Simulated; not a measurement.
# Which band structure is which?

SbTeI and BiTeI in single layers of one structure, both computed with PBE and spin–orbit coupling. They differ in one element alone, Sb and Bi, which stand in one column of the periodic table. Each panel has its zero at its own valence-band top.

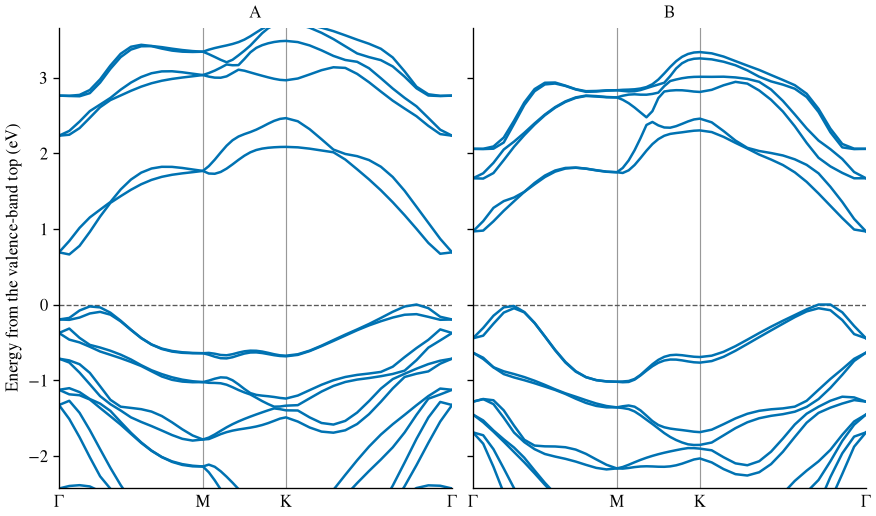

**Which panel shows which compound? The gap falls down the column in these runs.**

A is BiTeI and B is SbTeI.

| compound | a (Å) | gap on the path (eV) | kind | valence top | conduction bottom |
| --- | --- | --- | --- | --- | --- |
| SbTeI | 4.19 | 0.97 | indirect | between Γ and K (about 21 % of the way from Γ) | Γ |
| BiTeI | 4.34 | 0.66 | indirect | between Γ and K (about 21 % of the way from Γ) | between Γ and M (about 7 % of the way from Γ) |

Both gaps are indirect on this path. Spin–orbit coupling is included.

Run times and hardware (SCF and bands, PBE, spin-orbit, 3 atoms, k-mesh 12×12×1, cutoff 420 eV), on shared hosts:

| formula | hardware | wall time |
| --- | --- | --- |
| SbTeI | 2 threads of Intel Xeon Platinum 8488C (Sapphire Rapids) | 1.9 min |
| BiTeI | 2 threads of Arm Neoverse N1 | 7.1 min |
